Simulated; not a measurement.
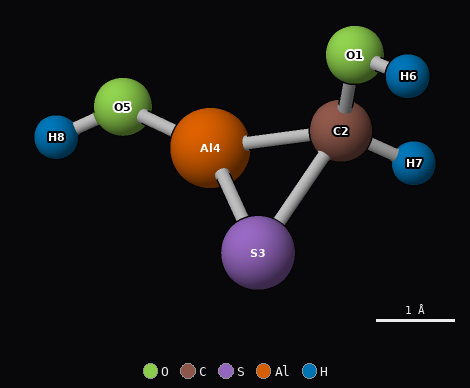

Figure 1. The input geometry of run A (ball-and-stick view, seen at a tilt; atoms are numbered from 1 in the order of the input). Sticks mark near contacts. Bond lengths as drawn: Al–C 1.91 Å, Al–O 1.68 Å, Al–S 2.11 Å, C–H 1.09 Å, C–O 1.38 Å, C–S 2.00 Å and H–O 0.96 Å.

# What a change does: single-point calculation on CH₃AlO₂S

System: CH₃AlO₂S, SMILES O[CH]1[S][Al]1[OH].
Method of run A: RKS wB97M-V/def2-SVP.

The geometry comes from this level: PBE0-D4/def2-TZVP. Text and figures count atoms from 1; the logs count them from 0 in places.

**Input, run A**
```yaml
crystal:
  periodic: [false, false, false]
  atoms:
    - {symbol: O, position_ang: [-0.016827, 1.792758, 0.704491]}
    - {symbol: C, position_ang: [0.488332, 0.808581, -0.113868]}
    - {symbol: S, position_ang: [1.433831, -0.664581, 0.845017]}
    - {symbol: Al, position_ang: [-0.354904, -0.904049, -0.241376]}
    - {symbol: O, position_ang: [-1.617030, -1.859180, -0.797909]}
    - {symbol: H, position_ang: [0.695360, 2.375341, 0.990645]}
    - {symbol: H, position_ang: [1.208898, 1.178858, -0.843421]}
    - {symbol: H, position_ang: [-1.745460, -2.784828, -0.599379]}
basis:
  gaussian: {orbitals: def2-SVP}
hamiltonian: {xc: {name: wB97M-V}}
output: {orbitals: {seedname: orbitals}}
```

Hardware: 4 CPU threads, shared host.

**Output (run A)**
```
Functional definition: wB97M-V
  parameter omega = 0.3/bohr
  parameter cx = 0.15
  parameter cx01 = 1.007
  parameter cx10 = 0.259
  parameter css00 = 0.443
  parameter css04 = -1.437
  parameter css10 = -4.535
  parameter css20 = -3.390
  parameter css43 = 4.278
  parameter cos00 = 1.000
  parameter cos10 = 1.358
  parameter cos20 = 2.924
  parameter cos21 = -8.812
  parameter cos60 = -1.390
  parameter cos61 = 9.142
  parameter b = 6.0
  parameter c = 0.01
  gx(w, u) = 1 - cx + cx01*u + cx10*w
  gss(w, u) = css00 + css04*u^4 + css10*w + css20*w^2 + css43*w^4*u^3
  gos(w, u) = cos00 + cos10*w + (cos20 + cos21*u)*w^2 + (cos60 + cos61*u)*w^6
  exchange = spin_sum(e_x_unif_sr(omega)*gx(b97_w, b97_u_x)) + cx*exact_x_sr(omega) + exact_x_lr(omega)
  correlation = spin_sum(e_c_pw_mod_same_spin*gss(b97_w, b97_u_same))
      + integral(e_c_pw_mod_opposite_spin*gos(b97_w_opposite, b97_u_opposite)) + vv10(b, c)
879 factors; integrals over basis functions are off by at most 1.2e-3 eV
249 factors; integrals over basis functions are off by at most 8.1e-6 eV
mean field evaluation 1: about -22595.3811 eV, gradient 5.5e1 eV
mean field evaluation 2: about -22594.7515 eV, gradient 6.1e1 eV
mean field evaluation 4: about -22601.0787 eV, gradient 1.7e0 eV
mean field evaluation 8: about -22601.1949 eV, gradient 2.0e-1 eV
mean field evaluation 16: about -22601.1951 eV, gradient 2.1e-4 eV
mean field -22601.19507752 eV, -830.5785994587 hartree, gradient 8.3e-5 eV, S^2 0.000000; 0 other end points of the search recorded, 0 dependent functions left out
reference -22601.19512270 eV, -830.5786011189 hartree; 27, 27 occupied and 66, 66 virtual orbitals, 879 factors
Total energy: -22601.19512270 eV, -830.5786011189 hartree
```

For run B the input was changed thus:
```diff
-  gaussian: {orbitals: def2-SVP}
+  gaussian: {orbitals: "def2-QZVPP.json"}
```

How does run B compare with run A?

The total energy of run B is 308.5 kcal/mol lower, which measures the change of settings and not a stability. The HOMO goes from −8.73 to −8.98 eV. The LUMO goes from 0.75 to 0.13 eV. The basis functions go from 93 to 401.

**Output (run B)**
```
Functional definition: wB97M-V
  parameter omega = 0.3/bohr
  parameter cx = 0.15
  parameter cx01 = 1.007
  parameter cx10 = 0.259
  parameter css00 = 0.443
  parameter css04 = -1.437
  parameter css10 = -4.535
  parameter css20 = -3.390
  parameter css43 = 4.278
  parameter cos00 = 1.000
  parameter cos10 = 1.358
  parameter cos20 = 2.924
  parameter cos21 = -8.812
  parameter cos60 = -1.390
  parameter cos61 = 9.142
  parameter b = 6.0
  parameter c = 0.01
  gx(w, u) = 1 - cx + cx01*u + cx10*w
  gss(w, u) = css00 + css04*u^4 + css10*w + css20*w^2 + css43*w^4*u^3
  gos(w, u) = cos00 + cos10*w + (cos20 + cos21*u)*w^2 + (cos60 + cos61*u)*w^6
  exchange = spin_sum(e_x_unif_sr(omega)*gx(b97_w, b97_u_x)) + cx*exact_x_sr(omega) + exact_x_lr(omega)
  correlation = spin_sum(e_c_pw_mod_same_spin*gss(b97_w, b97_u_same))
      + integral(e_c_pw_mod_opposite_spin*gos(b97_w_opposite, b97_u_opposite)) + vv10(b, c)
1423 factors; their error is unknown
336 factors; integrals over basis functions are off by at most 1.2e-5 eV
mean field evaluation 1: about -22607.1422 eV, gradient 6.6e1 eV
mean field evaluation 2: about -22605.1047 eV, gradient 7.7e1 eV
mean field evaluation 4: about -22614.5532 eV, gradient 2.4e0 eV
mean field evaluation 8: about -22614.5740 eV, gradient 3.5e-1 eV
mean field evaluation 16: about -22614.5742 eV, gradient 6.7e-5 eV
mean field -22614.57416065 eV, -831.0702716949 hartree, gradient 6.7e-5 eV, S^2 0.000000; 0 other end points of the search recorded, 0 dependent functions left out
reference -22614.57422090 eV, -831.0702739092 hartree; 27, 27 occupied and 374, 374 virtual orbitals, 1423 factors
Total energy: -22614.57422090 eV, -831.0702739092 hartree
```

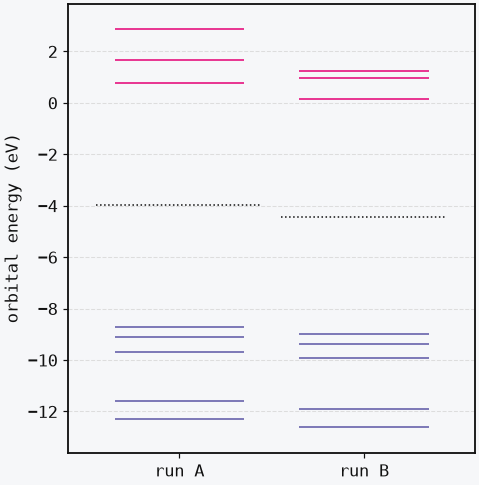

Figure 2. The five highest filled and three lowest empty orbital energies of the two runs; the dotted lines part filled from empty levels. The HOMO–LUMO gap is 9.49 eV in run A and 9.12 eV in run B.

**The two runs side by side**

| quantity | run A | run B |
| --- | --- | --- |
| outcome | converged | converged |
| total energy (hartree) | −830.578601 | −831.070274 |
| HOMO (eV) | −8.73 | −8.98 |
| LUMO (eV) | 0.75 | 0.13 |
| basis functions | 93 | 401 |
| wall time (shared host) | 2.2 s | 8.5 s |
